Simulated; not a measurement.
**CsScI3: one candidate structure**

Where does CsScI3 go from the start given, cubic perovskite type (Pm-3m, No. 221)?

Program: an electronic-structure code. Level of theory: DFT PBE, scalar-relativistic, plane waves, PAW. These are calculated values, not measurements.

**1. Starting point**

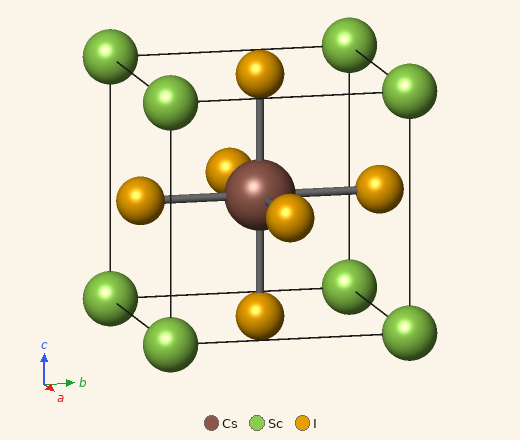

The starting structure, seen slightly off an axis (caesium brown, scandium green, iodine amber). Atoms on the faces are drawn again on the opposite ones.

Structure file:

```
CELL_PARAMETERS angstrom
5.89856 0.00000 0.00000
0.00000 5.89856 0.00000
0.00000 0.00000 5.89856
ATOMIC_POSITIONS crystal
Cs 0.50000 0.50000 0.50000
Sc 0.00000 0.00000 0.00000
I 0.00000 0.50000 0.50000
I 0.50000 0.00000 0.50000
I 0.50000 0.50000 0.00000
```

**2. A first look at the start**

Contents of input.yaml:

```yaml
crystal:
  lattice:
    - [5.8985599361, 0.0, 0.0]
    - [0.0, 5.8985599361, 0.0]
    - [0.0, 0.0, 5.8985599361]
  atoms:
    - { symbol: Cs, position: [0.5, 0.5, 0.5] }
    - { symbol: Sc, position: [0.0, 0.0, 0.0] }
    - { symbol: I, position: [0.0, 0.5, 0.5] }
    - { symbol: I, position: [0.5, 0.0, 0.5] }
    - { symbol: I, position: [0.5, 0.5, 0.0] }
basis:
  ecutwfc: 420
kpoints:
  mp_grid: { grid: [4, 4, 4] }
hamiltonian:
  xc: pbe
scf:
  occupations: { method: gaussian, width: 0.1 }
  lower_state_search: "off"
output:
  forces: true
  stress: true
  eigenvalues: true
```

Started as:

```
$ dft run input.yaml --threads 1 --pin off --max-ram 2560MiB --backend cpu --events-out ev --progress --plain --runs-dir out
```

The program printed:

```text
[... 43 lines left out ...]
SCF 1 converged in 15 iterations: F = -30342.065664 eV  dr2 = 1.91e-8
SCF converged after 15 iterations
Free energy (F): -30342.065664 eV
Harris-Foulkes:  -30342.065664 eV  (|F-HF|=1.54e-8)
Internal energy: -30341.955958 eV  (E = F + TS)
E sigma→0 (E₀):  -30342.010811 eV
Entropy (-TS):   -0.109706 eV (-21.941 meV/atom)
Fermi energy:    6.499597 eV
--- Per-component energies (eV) ---
  E_band       = -1385.501741
  E_kinetic    = 982.689752
  E_local      = -7815.543802  (includes V_loc(G=0)·N_el)
  E_nonlocal   = -153.870817
  E_hartree    = 3816.956663
  E_xc         = -666.329374
  E_vxc        = -645.974378  (∫ρ·V_xc dr)
  E_paw        = -20471.664216  (= ΣΔE_a)
  E_vpaw       = -1386.709819  (= ΣTr[D̂ρ^β])
  E_aug_tail   = -0.000029  (compensation charges beyond the density's cutoff)
  E_ewald      = -6034.194135
  E_smearing   = -0.109706  (= −TS)
  E_closure    = 0.000000  (closes the sum)
  Σ components = -30342.065664   (vs F -30342.065664, Δ=0.00e0)
--- Forces (eV/Å), atoms counted from 1 ---
  atom   1  Cs     0.00000000     0.00000000     0.00000000
  atom   2  Sc    -0.00000000     0.00000000     0.00000000
  atom   3  I      0.00000000     0.00000000     0.00000000
  atom   4  I      0.00000000    -0.00000000     0.00000000
  atom   5  I      0.00000000    -0.00000000    -0.00000000
  max |Σ_I F_I| component: 1.17e-28 eV/Å
--- Stress (GPa, compression-positive) ---
       10.450036       0.000000       0.000000
        0.000000      10.450036       0.000000
        0.000000       0.000000      10.450036
  P = ⅓ Tr σ = 10.4500 GPa (104.500 kbar)
--- Band table (eV; the first three rows and the last of 10) ---
  k-point 0: bands = ["-45.2778", "-38.4978", "-38.4978", "-38.4973", "-38.4971", "-38.4971", "-38.4971", "-38.4892", "-38.4881", "-38.4881", "-38.4825", "-38.4825", "-38.4825", "-38.4813", "-38.4813", "-38.4813", "-23.8894", "-23.8894", "-23.8894", "-14.3798", "-6.1795", "-6.1296", "-6.1296", "-2.5522", "-2.5522", "-2.5522", "3.7444", "3.7444", "3.7444", "4.0996", "4.0996", "4.0996", "5.8170", "6.4361", "6.4361", "6.4624", "6.4624", "6.4624", "6.4785", "6.4785", "6.4785", "9.6424", "9.6424"]
  k-point 1: bands = ["-45.2778", "-38.4978", "-38.4978", "-38.4974", "-38.4971", "-38.4971", "-38.4971", "-38.4891", "-38.4882", "-38.4881", "-38.4825", "-38.4823", "-38.4823", "-38.4814", "-38.4814", "-38.4813", "-23.8894", "-23.8894", "-23.8894", "-14.3698", "-6.4668", "-6.1571", "-6.1263", "-2.5339", "-2.5339", "-1.6904", "3.4133", "3.6684", "3.6684", "3.9269", "3.9529", "3.9529", "4.9383", "6.4309", "6.4309", "6.4957", "6.5111", "6.5591", "6.6144", "6.6723", "6.6723", "9.6518", "9.6529"]
  k-point 2: bands = ["-45.2778", "-38.4978", "-38.4976", "-38.4975", "-38.4971", "-38.4971", "-38.4971", "-38.4888", "-38.4885", "-38.4881", "-38.4825", "-38.4819", "-38.4819", "-38.4819", "-38.4819", "-38.4813", "-23.8895", "-23.8894", "-23.8894", "-14.3596", "-6.7204", "-6.1527", "-6.1230", "-2.5152", "-2.5152", "-0.6268", "3.1723", "3.4344", "3.5515", "3.5515", "3.7784", "3.8718", "3.8718", "6.4309", "6.4309", "6.5132", "6.6005", "6.7608", "6.8364", "6.8364", "7.5838", "8.4553", "9.6621"]
  k-point 9: bands = ["-45.2778", "-38.4977", "-38.4977", "-38.4977", "-38.4972", "-38.4970", "-38.4970", "-38.4885", "-38.4885", "-38.4885", "-38.4819", "-38.4819", "-38.4819", "-38.4818", "-38.4818", "-38.4818", "-23.8895", "-23.8895", "-23.8895", "-14.3193", "-6.6972", "-6.6972", "-6.6972", "-0.5578", "-0.5578", "-0.5578", "2.4562", "2.4562", "2.4562", "3.3756", "3.5200", "3.5200", "4.9245", "4.9245", "4.9245", "6.0136", "6.5209", "6.5209", "6.5209", "6.6509", "6.6509", "10.8984", "10.8984"]
```

Run time: 8.3 s. Hardware: 1 thread of AMD EPYC 7R43 (Zen 3), shared host; peak memory 0.51 GiB.

The probe gives pressure 10.5 GPa, largest force 0.00 eV/Å, gap on this mesh none (metal). Stress or forces are large, so a loose relaxation on a coarse mesh comes first.

**3. Coarse relaxation**

Edit input.yaml of step 2 so:

```diff
@@ -24 +24,6 @@
   eigenvalues: true
+relax:
+  adjacent_minimum: "off"
+  f_tol: 0.04
+  max_steps: 70
+  cell: { stress_tol: 0.4 }
```

Started as:

```
$ dft run input.yaml --threads 1 --pin off --max-ram 2560MiB --backend cpu --events-out ev --progress --plain --runs-dir out
```

The program printed:

```text
Warning: RAYON_NUM_THREADS=1 ignored (pool sized by the plan → 1); use --threads N
Engine: dft, x86_64-unknown-linux-gnu
Pseudopotentials: kind: paw
Pseudopotential: Cs, paw, valence charge 9, recommended cutoff 420 eV (normal), Cs.paw
Pseudopotential: Sc, paw, valence charge 11, recommended cutoff 420 eV (normal), Sc.paw
Pseudopotential: I, paw, valence charge 17, recommended cutoff 420 eV (normal), I.paw
Functional definition: PBE
  parameter kappa = 0.804
  parameter beta = 0.06672455060314922
  exchange = pbe_x(kappa = kappa, mu = beta*pi^2/3)
  correlation = pbe_c(beta = beta)
Crystal: 5 atoms, lattice volume = 205.229 Å³
Basis set: ecut = 420 eV, 3959 PW (Γ), exchange–correlation on 80×80×80 points (8 copies of the dense FFT grid, shifted against one another)
Bands: 43, of which v1, the nominal top of the filled ones, is band 36 counted from 1 (35 counted from 0)
Symmetry: 48 space group operations
Space group: Pm-3m (ITA 221), of the structure as read, at distance tolerance 5.9e-5 Å
k-points: 10 of 64
Non-local potential: Cs, projectors of the file, l = 0: 3, l = 1: 2, l = 2: 2, l = 3: 2
Non-local potential: Sc, projectors of the file, l = 0: 3, l = 1: 2, l = 2: 3, l = 3: 1
Non-local potential: I, projectors of the file, l = 0: 2, l = 1: 2, l = 2: 2, l = 3: 2
PAW form: soft (Blöchl's): semilocal exchange-correlation on the pseudo side does not see the compensation charge
PAW one-centre angular grid: Cs, 194 points (default); XC on 64 Gauss nodes
PAW one-centre angular grid: Sc, 590 points (default); XC on 64 Gauss nodes
PAW one-centre angular grid: I, 590 points (default); XC on 64 Gauss nodes
Initial density: superposition of atomic densities (neutral atoms: chi_scale 0, normalization atom), corrected by the library's trained network
Initial wavefunctions: pseudopotential atomic-orbital guess
Functional: x = pbe(κ = 0.804, μ = 0.2195149727645171), c = pbe(β = 0.06672455060314922)
SCF iter   1: F=—  HF=-30342.204556 eV  |F-HF|=—  |Δ(HF+E_count)|=         —  Δρ=1.59e-2  dr2=1.67e0  ethr=1.77e-3  ⟨swp⟩=8.8  Hψ=1849  notcnv=0
preconditioner: auto → LDOS  [metal: Δε(μ)=0.050 eV  Ē_g=6.748 eV  σ=0.100 eV  W_gap=0.28  n_scr=32 (ndim 8)  ℏωp=14.4 eV  f_vac=0.034  D(μ)=11.52/eV (n_scr^D=92)  β→1.0]
SCF iter   2: F=—  HF=-30342.724136 eV  |F-HF|=—  |Δ(HF+E_count)|=   5.20e-1  Δρ=4.00e-2  dr2=1.02e1  ethr=1.77e-3  ⟨swp⟩=3.1  Hψ=726  notcnv=0  recentre
SCF iter   3: F=—  HF=-30342.088531 eV  |F-HF|=—  |Δ(HF+E_count)|=   6.36e-1  Δρ=1.00e-2  dr2=6.83e-1  ethr=1.77e-3  ⟨swp⟩=2.8  Hψ=684  notcnv=0  defer=1
SCF iter   4: F=—  HF=-30342.066385 eV  |F-HF|=—  |Δ(HF+E_count)|=   2.21e-2  Δρ=2.21e-3  dr2=2.92e-2  ethr=9.62e-4  ⟨swp⟩=1.2  Hψ=480  notcnv=0
SCF iter   5: F=—  HF=-30342.095207 eV  |F-HF|=—  |Δ(HF+E_count)|=   2.88e-2  Δρ=1.03e-2  dr2=7.43e-1  ethr=4.11e-5  ⟨swp⟩=2.0  Hψ=604  notcnv=0
SCF iter   6: F=—  HF=-30342.072222 eV  |F-HF|=—  |Δ(HF+E_count)|=   2.30e-2  Δρ=6.04e-3  dr2=2.52e-1  ethr=4.11e-5  ⟨swp⟩=1.1  Hψ=467  notcnv=0
SCF iter   7: F=—  HF=-30342.065748 eV  |F-HF|=—  |Δ(HF+E_count)|=   6.47e-3  Δρ=5.78e-4  dr2=1.85e-3  ethr=4.11e-5  ⟨swp⟩=1.0  Hψ=438  notcnv=0
SCF iter   8: F=—  HF=-30342.065825 eV  |F-HF|=—  |Δ(HF+E_count)|=   7.71e-5  Δρ=8.31e-4  dr2=4.58e-3  ethr=2.61e-6  ⟨swp⟩=1.3  Hψ=441  notcnv=0
SCF iter   9: F=—  HF=-30342.066535 eV  |F-HF|=—  |Δ(HF+E_count)|=   7.10e-4  Δρ=2.41e-3  dr2=4.06e-2  ethr=2.61e-6  ⟨swp⟩=1.0  Hψ=430  notcnv=0  recentre
SCF iter  10: F=—  HF=-30342.065956 eV  |F-HF|=—  |Δ(HF+E_count)|=   5.79e-4  Δρ=1.26e-3  dr2=1.11e-2  ethr=2.61e-6  ⟨swp⟩=1.0  Hψ=430  notcnv=0
SCF iter  11: F=—  HF=-30342.065731 eV  |F-HF|=—  |Δ(HF+E_count)|=   2.25e-4  Δρ=8.00e-5  dr2=4.52e-5  ethr=2.61e-6  ⟨swp⟩=1.0  Hψ=438  notcnv=0
SCF iter  12: F=—  HF=-30342.065668 eV  |F-HF|=—  |Δ(HF+E_count)|=   6.30e-5  Δρ=1.68e-4  dr2=1.88e-4  ethr=6.36e-8  ⟨swp⟩=1.1  Hψ=431  notcnv=0
SCF iter  13: F=—  HF=-30342.065669 eV  |F-HF|=—  |Δ(HF+E_count)|=   7.97e-7  Δρ=1.78e-4  dr2=2.20e-4  ethr=6.36e-8  ⟨swp⟩=1.0  Hψ=430  notcnv=0
SCF iter  14: F=—  HF=-30342.065664 eV  |F-HF|=—  |Δ(HF+E_count)|=   4.44e-6  Δρ=1.34e-5  dr2=1.07e-6  ethr=6.36e-8  ⟨swp⟩=1.0  Hψ=430  notcnv=0
SCF iter  15: F=-30342.065664 eV  HF=-30342.065664 eV  |F-HF|=1.54e-8  |Δ(HF+E_count)|=   4.10e-8  Δρ=1.82e-6  dr2=1.91e-8  ethr=1.41e-10  ⟨swp⟩=4.9  Hψ=1734  notcnv=0
SCF 1 converged in 15 iterations: F = -30342.065664 eV  dr2 = 1.91e-8
relax step   1: F+E_penalty+E_count = -30342.06566407 eV  Δ(F+E_penalty+E_count) = +0.000e0 eV  max|allowed force component| = 5.448e-29 eV/Å  Δτ_max = 0.0000 Å  P = +10.450 GPa  Ω = 205.229 Å³  (15 SCF iters, dr2 threshold 1.00e-7 eV, accepted)
[... from here on, the SCF cycles and remarks between the steps are left out ...]
relax step   2: F+E_penalty+E_count = -30343.56671715 eV  Δ(F+E_penalty+E_count) = -1.501e0 eV  max|allowed force component| = 7.994e-30 eV/Å  Δτ_max = 0.0000 Å  P = +5.306 GPa  Ω = 236.730 Å³  energy of the carried Pulay correction = -2.548e-3 eV  (19 SCF iters, dr2 threshold 5.00e-7 eV, accepted)
relax step   3: F+E_penalty+E_count = -30344.32337255 eV  Δ(F+E_penalty+E_count) = -7.567e-1 eV  max|allowed force component| = 5.364e-29 eV/Å  Δτ_max = 0.0000 Å  P = +2.037 GPa  Ω = 271.301 Å³  energy of the carried Pulay correction = -4.959e-3 eV  (11 SCF iters, dr2 threshold 5.00e-7 eV, accepted)
relax step   4: F+E_penalty+E_count = -30344.51885929 eV  Δ(F+E_penalty+E_count) = -1.955e-1 eV  max|allowed force component| = 1.775e-29 eV/Å  Δτ_max = 0.0000 Å  P = +0.372 GPa  Ω = 298.389 Å³  energy of the carried Pulay correction = -6.622e-3 eV  (10 SCF iters, dr2 threshold 5.00e-7 eV, accepted)
relax step   5: F+E_penalty+E_count = -30344.56588603 eV  Δ(F+E_penalty+E_count) = -4.703e-2 eV  max|allowed force component| = 1.562e-29 eV/Å  Δτ_max = 0.0000 Å  P = +0.732 GPa  Ω = 298.389 Å³  stress off target by 7.32e-1 GPa  SCF on the basis re-selected at this cell (its energy is not comparable with the rows above)  (8 SCF iters)
relax step   6: F+E_penalty+E_count = -30344.60610298 eV  Δ(F+E_penalty+E_count) = -4.022e-2 eV  max|allowed force component| = 6.837e-30 eV/Å  Δτ_max = 0.0000 Å  P = +0.262 GPa  Ω = 311.872 Å³  energy of the carried Pulay correction = -7.662e-4 eV  (9 SCF iters, dr2 threshold 5.00e-7 eV, accepted)
relax step   7: F+E_penalty+E_count = -30344.60679584 eV  Δ(F+E_penalty+E_count) = -6.929e-4 eV  max|allowed force component| = 1.341e-29 eV/Å  Δτ_max = 0.0000 Å  P = +0.260 GPa  Ω = 311.872 Å³  stress off target by 2.60e-1 GPa  SCF on the basis re-selected at this cell (its energy is not comparable with the rows above)  (11 SCF iters)
basis re-selected at this cell: Δ(F+E_penalty+E_count) = -6.929e-4 eV, ΔP = -0.002 GPa vs the last step (what re-selecting the basis moved, of the pressure what is left beyond the Pulay correction that the steps carried, after the strain that the cell walked since its last selection, with what the two solves' SCF thresholds leave and, on support functions, any second-order correction that the steps lacked; it is no measure of the basis error at this ecutwfc). The dense FFT grid was sized anew with the basis: this SCF ran on 48×48×48 points, the steps before it on 45×45×45, so part of this shift can come from that change (see relax.cell in the input reference). This SCF's stress stands 2.60e-1 GPa from its target on what of the cell is left free (relax.cell.stress_tol is 4.00e-1 GPa) and its largest allowed force component is 1.34e-29 eV/Å (relax.f_tol is 4.00e-2 eV/Å): within both
SCF converged after 11 iterations
Free energy (F): -30344.606796 eV
Harris-Foulkes:  -30344.606796 eV  (|F-HF|=4.07e-10)
Internal energy: -30344.503567 eV  (E = F + TS)
E sigma→0 (E₀):  -30344.555181 eV
Entropy (-TS):   -0.103229 eV (-20.646 meV/atom)
Fermi energy:    1.896723 eV
--- Per-component energies (eV) ---
  E_band       = -1616.160702
  E_kinetic    = 966.529374
  E_local      = -9150.664598  (includes V_loc(G=0)·N_el)
  E_nonlocal   = -153.269166
  E_hartree    = 4373.368059
  E_xc         = -658.800778
  E_vxc        = -635.721352  (∫ρ·V_xc dr)
  E_paw        = -20473.109821  (= ΣΔE_a)
  E_vpaw       = -1389.769158  (= ΣTr[D̂ρ^β])
  E_aug_tail   = 0.000046  (compensation charges beyond the density's cutoff)
  E_ewald      = -5248.556683
  E_smearing   = -0.103229  (= −TS)
  E_closure    = -0.000000  (closes the sum)
  Σ components = -30344.606796   (vs F -30344.606796, Δ=0.00e0)
--- Forces (eV/Å), atoms counted from 1 ---
  atom   1  Cs     0.00000000    -0.00000000     0.00000000
  atom   2  Sc     0.00000000     0.00000000     0.00000000
  atom   3  I      0.00000000     0.00000000    -0.00000000
  atom   4  I      0.00000000    -0.00000000    -0.00000000
  atom   5  I     -0.00000000    -0.00000000    -0.00000000
  max |Σ_I F_I| component: 1.71e-29 eV/Å
--- Stress (GPa, compression-positive) ---
        0.259998       0.000000       0.000000
        0.000000       0.259998       0.000000
        0.000000       0.000000       0.259998
  P = ⅓ Tr σ = 0.2600 GPa (2.600 kbar)
--- Band table (eV; the first three rows and the last of 10) ---
  k-point 0: bands = ["-49.9256", "-41.5689", "-41.5689", "-41.5689", "-41.5686", "-41.5686", "-41.5686", "-41.5159", "-41.5159", "-41.5159", "-41.5158", "-41.5158", "-41.5158", "-41.5021", "-41.5020", "-41.5020", "-28.5505", "-28.5505", "-28.5505", "-17.5902", "-9.1185", "-9.0341", "-9.0341", "-4.8819", "-4.8819", "-4.8819", "0.7607", "0.7607", "0.7607", "1.0324", "1.0324", "1.0324", "1.8047", "1.8047", "1.8047", "1.8136", "1.8885", "1.8885", "2.0391", "2.0391", "2.0391", "6.0945", "6.0945"]
[... 3 lines left out ...]
--- Relaxed structure (5 steps of the walk, 5 accepted, 2 SCFs on fresh bases) ---
  F+E_penalty+E_count = -30344.60679584 eV   max|allowed force component| = 1.341e-29 eV/Å   (the final SCF, on the basis selected at the relaxed cell)
  cell:  # Å, volume = 311.8718 Å³
    - [6.7814940230649725, 8.020695747562675e-33, 0.0]
    - [4.425626518039836e-33, 6.7814940230649725, -3.851859888774472e-34]
    - [3.851859888774472e-34, -8.987673073807101e-34, 6.7814940230649725]
  atoms:
    - { symbol: Cs, position: [0.5, 0.5, 0.5] }
    - { symbol: Sc, position: [1.6284611331718773e-34, -4.285424034644307e-36, 6.802260372451496e-37] }
    - { symbol: I, position: [-5.822734878950269e-35, 0.5, 0.5] }
    - { symbol: I, position: [0.5, 1.0849605293762583e-35, 0.5] }
    - { symbol: I, position: [0.5, 0.5, 2.0406781116891737e-36] }
```

It took 64 s on 1 thread of AMD EPYC 7R43 (Zen 3), shared host; peak memory 0.64 GiB.

Relaxation path:

| step | energy from step 1 (eV/cell) | largest force component (eV/Å) | pressure (GPa) | volume (Å³) |
| --- | --- | --- | --- | --- |
| 1 | 0.0000 | 0.0000 | 10.45 | 205.23 |
| 2 | -1.5011 | 0.0000 | 5.31 | 236.73 |
| 3 | -2.2577 | 0.0000 | 2.04 | 271.30 |
| 4 | -2.4532 | 0.0000 | 0.37 | 298.39 |
| 5 | -2.5002 | 0.0000 | 0.73 | 298.39 |
| 6 | -2.5404 | 0.0000 | 0.26 | 311.87 |
| 7 | -2.5411 | 0.0000 | 0.26 | 311.87 |

Step 1 is the start. Steps 5, 7 each repeat the geometry before them on a plane-wave basis chosen anew, so the energy can jump there without any move.

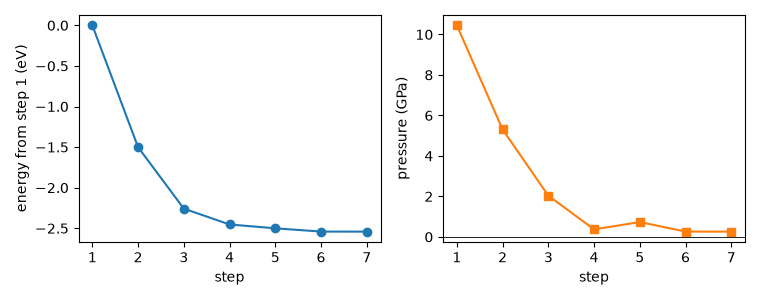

Energy and pressure along the relaxation.

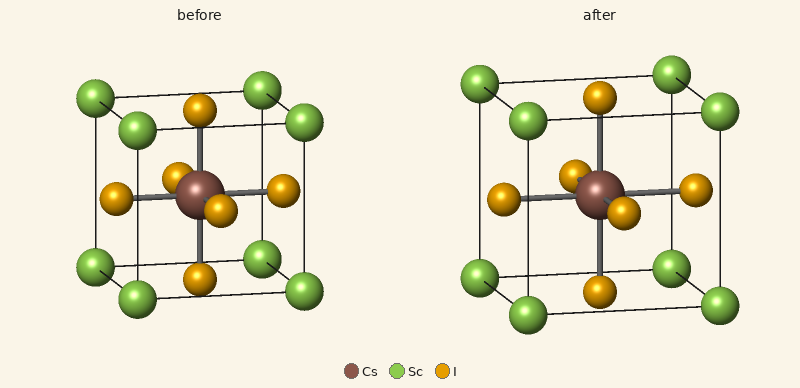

The structure before (left) and after (right) the relaxation, drawn at the same scale.

|  | before | after | change |
| --- | --- | --- | --- |
| a (Å) | 5.899 | 6.781 | +15.0 % |
| b (Å) | 5.899 | 6.781 | +15.0 % |
| c (Å) | 5.899 | 6.781 | +15.0 % |
| volume (Å³/atom) | 41.05 | 62.37 | +52.0 % |
| shortest distance (Å) | 2.949 | 3.391 | +15.0 % |
| space group (0.01 Å) | Pm-3m | Pm-3m | same |

The run keeps the 48 symmetry operations of the start, so it could not have lowered the symmetry.

(Continued in part 2 of 2.)
